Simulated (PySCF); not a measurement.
# CH7BFP: NMR shifts at several levels of theory, part 2 of 2

PySCF 2.14.0. Atoms count from 0. The steps go on from the part before.

### Step 9. Nuclear shieldings: KT2/pcSseg-2

What the job is given:

```
{"job": {"kind": "nmr", "xc": "KT2", "basis": "pcSseg-2", "pop": false}, "charge": 0, "multiplicity": 1}
F     -0.826176    -1.593284    -0.761538
C     -1.287547    -0.682730     0.199079
B     -0.494453     0.710942     0.069869
P      1.377033     0.235515    -0.145280
H     -2.369756    -0.539967     0.035302
H     -1.171435    -1.169159     1.184760
H     -0.693820     1.323452    -0.970533
H     -0.520771     1.429350     1.058656
H      1.994972    -0.599576     0.819847
H      2.294310     1.311611    -0.170094
H      1.735080    -0.442319    -1.332197
```

Method: GIAO KT2/pcSseg-2 NMR shielding, non-relativistic, gas phase.

Output:

```text
coarse grid: 9224 points
cycle   1  E = -513.5936221450  dE =  1.321e-01  |g| = 6.804e-01  |ddm| = 2.031e+00
cycle   2  E = -513.3733864671  dE =  2.202e-01  |g| = 1.265e+00  |ddm| = 2.265e+00
cycle   3  E = -513.6916220606  dE = -3.182e-01  |g| = 1.499e-01  |ddm| = 1.800e+00
cycle   4  E = -513.6955051674  dE = -3.883e-03  |g| = 7.107e-02  |ddm| = 1.801e-01
cycle   5  E = -513.6968480944  dE = -1.343e-03  |g| = 1.559e-02  |ddm| = 7.799e-02
cycle   6  E = -513.6969001169  dE = -5.202e-05  |g| = 5.218e-03  |ddm| = 1.613e-02
cycle   7  E = -513.6969067454  dE = -6.629e-06  |g| = 1.081e-03  |ddm| = 4.648e-03
final grid: 83552 points
cycle   8  E = -513.7187124351  dE = -2.575e-04  |g| = 2.042e-02  |ddm| = 8.693e-02
cycle   9  E = -513.7185593333  dE =  1.531e-04  |g| = 3.577e-02  |ddm| = 2.734e-02
cycle  10  E = -513.7187641989  dE = -2.049e-04  |g| = 4.012e-03  |ddm| = 2.041e-02
cycle  11  E = -513.7187663889  dE = -2.190e-06  |g| = 6.888e-04  |ddm| = 2.488e-03
cycle  12  E = -513.7187665147  dE = -1.259e-07  |g| = 1.905e-04  |ddm| = 8.804e-04
cycle  13  E = -513.7187665246  dE = -9.899e-09  |g| = 5.392e-05  |ddm| = 2.504e-04
cycle  14  E = -513.7187665254  dE = -8.040e-10  |g| = 1.270e-05  |ddm| = 5.784e-05
converged SCF energy = -513.7187665254

GIAO shielding tensors (ppm)
atom      isotropic    diamagn.    paramagn.     s11        s22        s33       span
  0 F      415.802     471.688     -55.886    360.201    438.669    448.537     88.335
  1 C       96.585     240.070    -143.485     43.767     73.062    172.927    129.160
  2 B      136.076     187.222     -51.146    124.258    133.776    150.193     25.935
  3 P      463.425     969.566    -506.141    430.294    442.927    517.055     86.761
  4 H       26.314      28.280      -1.966     22.390     26.299     30.252      7.862
  5 H       26.711      29.192      -2.481     22.106     26.838     31.191      9.085
  6 H       29.061      28.389       0.672     25.863     28.350     32.972      7.109
  7 H       29.356      28.254       1.103     26.339     28.529     33.200      6.861
  8 H       27.028      28.715      -1.687     23.426     24.099     33.560     10.134
  9 H       27.097      28.241      -1.144     23.664     24.158     33.469      9.804
 10 H       26.697      28.759      -2.063     22.971     24.507     32.612      9.640
```

Wall time 31 s (1 thread of Arm Neoverse V1, shared host); peak memory 0.71 GiB.

Key values: δ C1 85.7, F0 -279.5, B2 -37.8, P3 -150.3, H4 4.66, H8 4.24 ppm (means over like atoms).

### Step 10. Nuclear shieldings: KT3/pcSseg-2

Settings changed since step 9:

```diff
@@ -1,2 +1,2 @@
-{"job": {"kind": "nmr", "xc": "KT2", "basis": "pcSseg-2", "pop": false}, "charge": 0, "multiplicity": 1}
+{"job": {"kind": "nmr", "xc": "KT3", "basis": "pcSseg-2", "pop": false}, "charge": 0, "multiplicity": 1}
 F     -0.826176    -1.593284    -0.761538
```

Method: GIAO KT3/pcSseg-2 NMR shielding, non-relativistic, gas phase.

Output:

```text
coarse grid: 9224 points
cycle   1  E = -513.1646114459  dE =  1.172e-01  |g| = 6.866e-01  |ddm| = 2.045e+00
cycle   2  E = -512.9393612517  dE =  2.253e-01  |g| = 1.267e+00  |ddm| = 2.609e+00
cycle   3  E = -513.2658227438  dE = -3.265e-01  |g| = 1.437e-01  |ddm| = 2.174e+00
cycle   4  E = -513.2693313183  dE = -3.509e-03  |g| = 7.241e-02  |ddm| = 1.780e-01
cycle   5  E = -513.2707231585  dE = -1.392e-03  |g| = 1.614e-02  |ddm| = 7.701e-02
cycle   6  E = -513.2707789430  dE = -5.578e-05  |g| = 5.218e-03  |ddm| = 1.674e-02
cycle   7  E = -513.2707857622  dE = -6.819e-06  |g| = 1.021e-03  |ddm| = 4.805e-03
final grid: 83552 points
cycle   8  E = -513.2907770482  dE = -2.574e-04  |g| = 1.878e-02  |ddm| = 7.334e-02
cycle   9  E = -513.2906714371  dE =  1.056e-04  |g| = 3.145e-02  |ddm| = 2.645e-02
cycle  10  E = -513.2908190179  dE = -1.476e-04  |g| = 3.409e-03  |ddm| = 1.896e-02
cycle  11  E = -513.2908206579  dE = -1.640e-06  |g| = 1.089e-03  |ddm| = 2.852e-03
cycle  12  E = -513.2908210430  dE = -3.851e-07  |g| = 1.299e-04  |ddm| = 1.311e-03
cycle  13  E = -513.2908210458  dE = -2.739e-09  |g| = 6.881e-05  |ddm| = 1.611e-04
cycle  14  E = -513.2908210471  dE = -1.298e-09  |g| = 9.241e-06  |ddm| = 7.480e-05
cycle  15  E = -513.2908210471  dE = -2.160e-11  |g| = 2.637e-06  |ddm| = 1.091e-05
converged SCF energy = -513.2908210471

GIAO shielding tensors (ppm)
atom      isotropic    diamagn.    paramagn.     s11        s22        s33       span
  0 F      414.890     472.653     -57.763    364.523    435.280    444.867     80.344
  1 C       96.048     239.489    -143.442     44.185     73.368    170.590    126.405
  2 B      134.964     188.506     -53.542    123.693    132.756    148.443     24.750
  3 P      457.505     968.887    -511.382    424.018    435.459    513.038     89.020
  4 H       26.544      28.149      -1.604     22.687     26.489     30.457      7.771
  5 H       26.939      29.266      -2.327     22.422     27.028     31.368      8.947
  6 H       29.294      29.001       0.293     26.204     28.606     33.072      6.869
  7 H       29.611      28.802       0.809     26.685     28.801     33.347      6.662
  8 H       27.236      29.062      -1.826     23.700     24.416     33.591      9.891
  9 H       27.314      28.464      -1.150     23.946     24.429     33.566      9.620
 10 H       26.926      29.074      -2.148     23.293     24.783     32.701      9.407
```

Wall time 32 s (1 thread of Arm Neoverse V1, shared host); peak memory 0.77 GiB.

Key values: δ C1 85.3, F0 -268.0, B2 -36.3, P3 -135.9, H4 4.61, H8 4.20 ppm (means over like atoms).

### Step 11. Nuclear shieldings: B97-D/pcSseg-2

Settings changed since step 10:

```diff
@@ -1,2 +1,2 @@
-{"job": {"kind": "nmr", "xc": "KT3", "basis": "pcSseg-2", "pop": false}, "charge": 0, "multiplicity": 1}
+{"job": {"kind": "nmr", "xc": "B97-D", "basis": "pcSseg-2", "pop": false}, "charge": 0, "multiplicity": 1}
 F     -0.826176    -1.593284    -0.761538
```

With the program's defaults for keys left out, this is: GIAO B97-D/pcSseg-2 NMR shielding, non-relativistic, gas phase.

Output:

```text
coarse grid: 9224 points
cycle   1  E = -508.2359150700  dE =  9.427e-02  |g| = 6.326e-01  |ddm| = 2.099e+00
cycle   2  E = -508.0667493377  dE =  1.692e-01  |g| = 1.120e+00  |ddm| = 2.070e+00
cycle   3  E = -508.3258038424  dE = -2.591e-01  |g| = 1.283e-01  |ddm| = 1.609e+00
cycle   4  E = -508.3283535528  dE = -2.550e-03  |g| = 6.441e-02  |ddm| = 1.443e-01
cycle   5  E = -508.3293815844  dE = -1.028e-03  |g| = 1.419e-02  |ddm| = 6.378e-02
cycle   6  E = -508.3294226703  dE = -4.109e-05  |g| = 5.075e-03  |ddm| = 1.440e-02
cycle   7  E = -508.3294291847  dE = -6.514e-06  |g| = 8.573e-04  |ddm| = 4.473e-03
final grid: 83552 points
cycle   8  E = -508.3305096298  dE = -1.148e-04  |g| = 1.419e-02  |ddm| = 4.443e-02
cycle   9  E = -508.3304393657  dE =  7.026e-05  |g| = 2.570e-02  |ddm| = 1.993e-02
cycle  10  E = -508.3305360967  dE = -9.673e-05  |g| = 1.932e-03  |ddm| = 1.373e-02
cycle  11  E = -508.3305366979  dE = -6.012e-07  |g| = 7.807e-04  |ddm| = 2.044e-03
cycle  12  E = -508.3305368817  dE = -1.838e-07  |g| = 7.620e-05  |ddm| = 8.778e-04
cycle  13  E = -508.3305368828  dE = -1.091e-09  |g| = 4.901e-05  |ddm| = 1.210e-04
cycle  14  E = -508.3305368834  dE = -6.082e-10  |g| = 7.967e-06  |ddm| = 4.964e-05
converged SCF energy = -508.3305368834

GIAO shielding tensors (ppm)
atom      isotropic    diamagn.    paramagn.     s11        s22        s33       span
  0 F      420.535     472.290     -51.755    366.668    440.535    454.402     87.735
  1 C       92.090     240.044    -147.953     38.609     68.638    169.024    130.415
  2 B      132.325     187.301     -54.976    120.662    130.317    145.998     25.336
  3 P      427.199     967.759    -540.560    392.144    402.523    486.931     94.786
  4 H       26.550      28.248      -1.698     22.708     26.531     30.412      7.704
  5 H       26.937      29.267      -2.330     22.411     27.025     31.374      8.962
  6 H       29.342      29.066       0.275     26.301     28.719     33.005      6.704
  7 H       29.660      28.907       0.753     26.801     28.945     33.235      6.435
  8 H       27.204      29.022      -1.819     23.728     24.451     33.433      9.705
  9 H       27.295      28.495      -1.200     23.987     24.476     33.421      9.435
 10 H       26.897      29.050      -2.153     23.340     24.811     32.541      9.201
```

It took 31 s on 1 thread of Arm Neoverse V1, shared host; peak memory 0.71 GiB.

Key values: δ C1 86.9, F0 -266.4, B2 -36.0, P3 -132.6, H4 4.65, H8 4.26 ppm (means over like atoms).

### Step 12. NMR shieldings: B3LYP/pcSseg-2

Settings changed since step 11:

```diff
@@ -1,2 +1,2 @@
-{"job": {"kind": "nmr", "xc": "B97-D", "basis": "pcSseg-2", "pop": false}, "charge": 0, "multiplicity": 1}
+{"job": {"kind": "nmr", "xc": "B3LYP", "basis": "pcSseg-2", "pop": false}, "charge": 0, "multiplicity": 1}
 F     -0.826176    -1.593284    -0.761538
```

Level: GIAO B3LYP/pcSseg-2 NMR shielding, non-relativistic, gas phase.

Output:

```text
coarse grid: 9224 points
cycle   1  E = -508.3806300761  dE =  1.120e-01  |g| = 5.639e-01  |ddm| = 2.054e+00
cycle   2  E = -508.3354396042  dE =  4.519e-02  |g| = 7.863e-01  |ddm| = 1.195e+00
cycle   3  E = -508.4502332507  dE = -1.148e-01  |g| = 9.574e-02  |ddm| = 7.243e-01
cycle   4  E = -508.4517143079  dE = -1.481e-03  |g| = 3.783e-02  |ddm| = 9.468e-02
cycle   5  E = -508.4520588627  dE = -3.446e-04  |g| = 7.347e-03  |ddm| = 3.355e-02
cycle   6  E = -508.4520684730  dE = -9.610e-06  |g| = 2.507e-03  |ddm| = 6.968e-03
final grid: 83552 points
cycle   7  E = -508.4584109953  dE = -5.270e-05  |g| = 7.554e-03  |ddm| = 3.155e-02
cycle   8  E = -508.4584004553  dE =  1.054e-05  |g| = 1.062e-02  |ddm| = 1.000e-02
cycle   9  E = -508.4584235044  dE = -2.305e-05  |g| = 1.118e-03  |ddm| = 5.588e-03
cycle  10  E = -508.4584236986  dE = -1.942e-07  |g| = 3.507e-04  |ddm| = 8.726e-04
cycle  11  E = -508.4584237178  dE = -1.919e-08  |g| = 5.108e-05  |ddm| = 2.199e-04
cycle  12  E = -508.4584237183  dE = -5.251e-10  |g| = 1.894e-05  |ddm| = 6.428e-05
converged SCF energy = -508.4584237183

GIAO shielding tensors (ppm)
atom      isotropic    diamagn.    paramagn.     s11        s22        s33       span
  0 F      430.216     471.832     -41.616    376.069    449.106    465.473     89.403
  1 C       92.397     237.798    -145.401     37.899     68.671    170.620    132.721
  2 B      132.243     184.459     -52.216    120.584    130.424    145.721     25.137
  3 P      419.007     965.903    -546.897    382.877    393.959    480.184     97.307
  4 H       26.632      28.488      -1.856     22.823     26.587     30.485      7.662
  5 H       27.050      29.250      -2.200     22.576     27.102     31.471      8.895
  6 H       29.383      28.677       0.706     26.324     28.727     33.098      6.774
  7 H       29.719      28.594       1.125     26.831     28.917     33.409      6.578
  8 H       27.271      28.799      -1.528     23.798     24.444     33.569      9.771
  9 H       27.358      28.364      -1.005     24.027     24.413     33.634      9.607
 10 H       26.969      28.807      -1.838     23.294     24.887     32.726      9.432
```

Wall time 20 s (1 thread of Arm Neoverse V1, shared host); peak memory 1 GiB.

In short: δ C1 86.8, F0 -260.5, B2 -35.9, P3 -135.7, H4 4.55, H8 4.19 ppm (means over like atoms).

### Step 13. Run by run: NMR shifts

Shifts (ppm), means over like atoms, with basis size and wall time:

| run | C1 | H4 | H8 | H6 | F0 | B2 | P3 | functions | time |
| --- | --- | --- | --- | --- | --- | --- | --- | --- | --- |
| HF/pcSseg-2 | 77.1 | 4.18 | 4.09 | 1.56 | -221.0 | -29.3 | -111.9 | 249 | 11 s |
| LDA/pcSseg-2 | 90.6 | 4.82 | 4.38 | 2.04 | -286.6 | -41.9 | -168.8 | 249 | 26 s |
| PBE/pcSseg-2 | 88.5 | 4.71 | 4.30 | 1.97 | -275.0 | -40.1 | -149.3 | 249 | 30 s |
| BLYP/pcSseg-2 | 89.6 | 4.70 | 4.25 | 1.94 | -273.3 | -37.3 | -137.4 | 249 | 32 s |
| BP86/pcSseg-2 | 88.0 | 4.68 | 4.29 | 1.96 | -275.3 | -39.3 | -146.0 | 249 | 33 s |
| OPBE/pcSseg-2 | 85.3 | 4.63 | 4.30 | 1.95 | -264.4 | -39.9 | -144.5 | 249 | 32 s |
| KT2/pcSseg-2 | 85.7 | 4.66 | 4.24 | 1.97 | -279.5 | -37.8 | -150.3 | 249 | 31 s |
| KT3/pcSseg-2 | 85.3 | 4.61 | 4.20 | 1.90 | -268.0 | -36.3 | -135.9 | 249 | 32 s |
| B97-D/pcSseg-2 | 86.9 | 4.65 | 4.26 | 1.90 | -266.4 | -36.0 | -132.6 | 249 | 31 s |
| B3LYP/pcSseg-2 | 86.8 | 4.55 | 4.19 | 1.84 | -260.5 | -35.9 | -135.7 | 249 | 20 s |

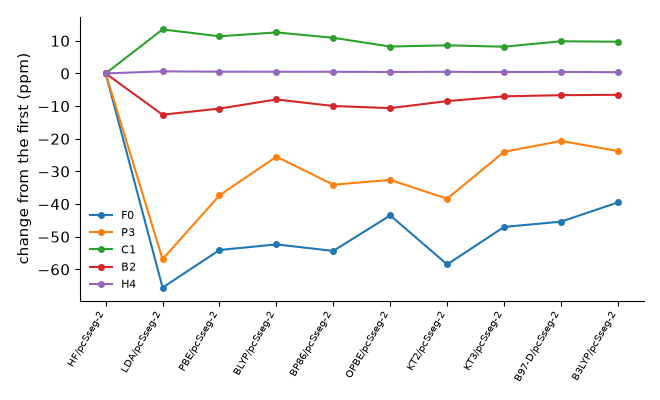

How five of the tabulated atoms move from run to run.

### Step 14. Summary of results

This closing draws on all 2 parts.

| quantity | value |
| --- | --- |
| point group | C1 |
| rotational constants (main isotopes) | 9.99, 3.37, 2.76 GHz |
| ¹³C shifts against TMS (HF/pcSseg-2) | 77.1 ppm |
| ¹H shifts against TMS (HF/pcSseg-2, means over atoms taken as alike) | 4.18, 4.09, 1.56 ppm |
| ¹⁹F shifts against CFCl3 (HF/pcSseg-2) | -221.0 ppm |
| ¹¹B shifts against BF3·OEt2 (HF/pcSseg-2) | -29.3 ppm |
| ³¹P shifts against H3PO4 (HF/pcSseg-2) | -111.9 ppm |
| range of the shift of F0 | -286.6 to -221.0 ppm |

What this shows: Single values in the summary come from the first run of each kind that ended normally (HF/pcSseg-2), which need not be the best level. Relaxing lowered the energy by 0.254 eV in 15 steps; the close pair that moved most is P3–H9, from 1.354 to 1.414 Å. H4, H5 (mean) (hydrogen on an sp3 CH2 bonded to B and F) lies farthest downfield among hydrogen, at 4.18 ppm; its carbon carries F, an electronegative neighbour. At HF/pcSseg-2: Shielding is most anisotropic at C1 (span 122 ppm, paramagnetic term -123 ppm). In ppm, F0 moves most: its shift spreads over 65.6 ppm, from -286.6 (LDA/pcSseg-2) to -221.0 (HF/pcSseg-2).
